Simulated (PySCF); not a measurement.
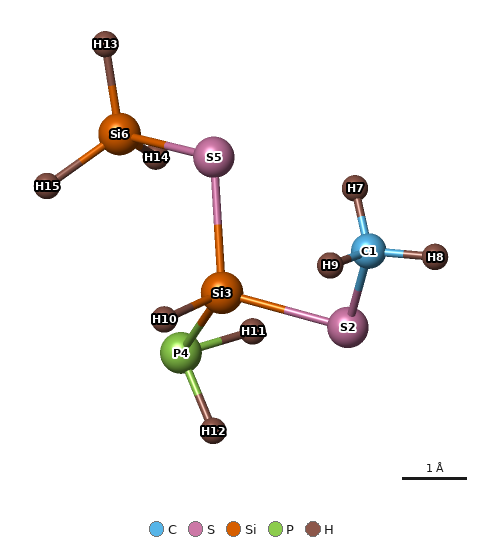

Figure 1. The input geometry (ball-and-stick view, seen at a tilt; atoms are numbered from 1 in the order of the input). Bond lengths as drawn: C–H 1.08 Å, C–S 1.82 Å, H–P 1.38 Å, H–Si 1.45 to 1.46 Å, P–Si 2.24 Å and S–Si 2.14 to 2.16 Å.

## NMR shielding calculation, with input and output: CH₉PS₂Si₂

The run: NMR shielding calculation of CH₉PS₂Si₂. Method and program: GIAO HF/def2-SVP NMR shielding, non-relativistic, IEF-PCM dimethylsulfoxide (PySCF 2.14.0).

The geometry comes from this level: GFN2-xTB. It belongs to a series of runs on one base structure; here: solvent dimethylsulfoxide; HF/def2-SVP; grid level 4; conv 1e-07. Figures and captions count atoms from 1; the log counts them from 0 in places.

Input file:
```
{"job": {"kind": "nmr", "xc": "HF", "basis": "def2-SVP", "solvent": "dimethylsulfoxide", "pop": true, "grid": 4, "scf": {"conv": 1e-07}}, "charge": 0, "multiplicity": 1}
C      2.804186     1.026987    -0.162995
S      2.224818    -0.694721    -0.234980
Si     0.276266    -0.495596     0.637698
P     -0.990046    -2.318494     0.334231
S     -0.651484     1.286806    -0.146088
Si    -2.753289     0.814953    -0.119719
H      2.057981     1.672445    -0.613723
H      3.730792     1.064055    -0.725050
H      2.978526     1.306579     0.870462
H      0.423395    -0.271139     2.076383
H     -0.739147    -2.426831    -1.021975
H      0.027493    -3.195627     0.646861
H     -3.340760     2.109109    -0.416956
H     -2.991683    -0.186351    -1.150384
H     -3.061460     0.315815     1.212907
```

The first line tells a small driver script what to run in PySCF; the rest is the geometry in Å.

Machine: 1 CPU thread, shared host.

Run as:
```bash
OMP_NUM_THREADS=1 python <driver script> task.json out
```

Log:
```
final grid: 314272 points
cycle   1  E = -1756.1948234497  dE =  3.910e-01  |g| = 4.465e-01  |ddm| = 3.643e+00
cycle   2  E = -1756.2727946419  dE = -7.797e-02  |g| = 1.600e-01  |ddm| = 7.595e-01
cycle   3  E = -1756.2819775506  dE = -9.183e-03  |g| = 4.627e-02  |ddm| = 2.471e-01
cycle   4  E = -1756.2832158349  dE = -1.238e-03  |g| = 8.363e-03  |ddm| = 9.888e-02
cycle   5  E = -1756.2832650278  dE = -4.919e-05  |g| = 2.623e-03  |ddm| = 2.122e-02
cycle   6  E = -1756.2832704368  dE = -5.409e-06  |g| = 7.282e-04  |ddm| = 7.438e-03
cycle   7  E = -1756.2832708887  dE = -4.519e-07  |g| = 1.894e-04  |ddm| = 2.366e-03
cycle   8  E = -1756.2832709175  dE = -2.882e-08  |g| = 5.716e-05  |ddm| = 5.988e-04
converged SCF energy = -1756.2832709175

GIAO shielding tensors (ppm)
atom      isotropic    diamagn.    paramagn.     s11        s22        s33       span
  0 C      191.285     245.068     -53.782    182.290    186.044    205.521     23.230
  1 S      783.252    1058.462    -275.210    711.105    746.871    891.781    180.676
  2 Si     436.773     879.934    -443.162    393.719    446.805    469.794     76.075
  3 P      669.195     966.107    -296.912    617.819    675.545    714.222     96.403
  4 S      910.544    1061.353    -150.809    838.873    910.424    982.334    143.461
  5 Si     498.584     876.976    -378.393    478.264    498.728    518.758     40.494
  6 H       30.050      31.046      -0.996     22.193     31.808     36.148     13.955
  7 H       30.168      29.504       0.664     23.593     26.808     40.104     16.511
  8 H       30.223      29.933       0.290     24.791     27.130     38.747     13.956
  9 H       27.008      31.302      -4.294     23.175     25.192     32.656      9.481
 10 H       30.958      32.349      -1.391     26.201     28.584     38.089     11.888
 11 H       30.942      31.138      -0.196     25.282     28.160     39.383     14.101
 12 H       27.817      29.034      -1.217     23.286     25.342     34.822     11.536
 13 H       27.985      30.355      -2.370     23.694     27.072     33.188      9.494
 14 H       27.861      29.768      -1.907     24.038     26.165     33.379      9.342
```

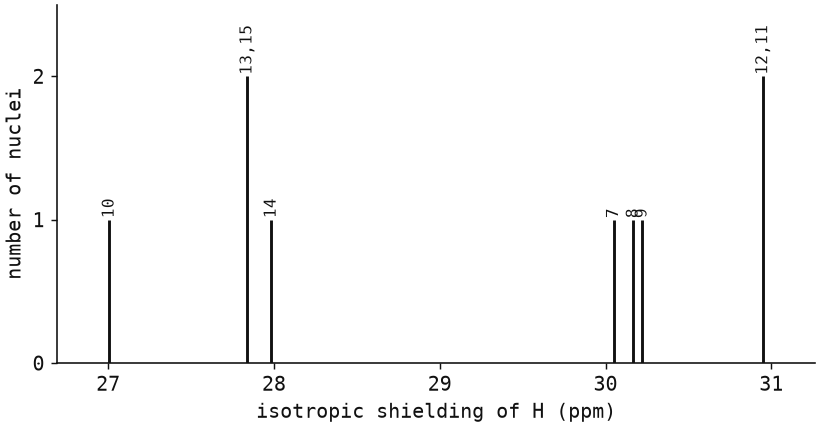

Figure 2. Isotropic shieldings of the hydrogen nuclei in this fixed geometry, labelled by atom number; shielding grows to the right, so chemical shift grows to the left. The least shielded is H10 (27.0 ppm), the most shielded H11 (31.0 ppm).

Key numbers:

```json
{"quantity": "outcome", "value": "converged"}
{"quantity": "total energy", "value": "−1756.283271 hartree"}
{"quantity": "HOMO", "value": "−9.73 eV"}
{"quantity": "LUMO", "value": "3.39 eV"}
{"quantity": "dipole moment", "value": "0.91 D"}
{"quantity": "isotropic shielding, C", "value": "191.3 ppm"}
{"quantity": "isotropic shielding, S", "value": "783.3 to 910.5 ppm"}
{"quantity": "isotropic shielding, Si", "value": "436.8 to 498.6 ppm"}
{"quantity": "isotropic shielding, P", "value": "669.2 ppm"}
{"quantity": "isotropic shielding, H", "value": "27.0 to 31.0 ppm"}
{"quantity": "wall time", "value": "12 s"}
{"quantity": "peak memory", "value": "0.81 GiB"}
```

Settings chosen away from the usual ones: solvent dimethylsulfoxide; HF/def2-SVP; grid level 4; conv 1e-07.

Hardware: one thread of Arm Neoverse V1. The machine was shared with other jobs.
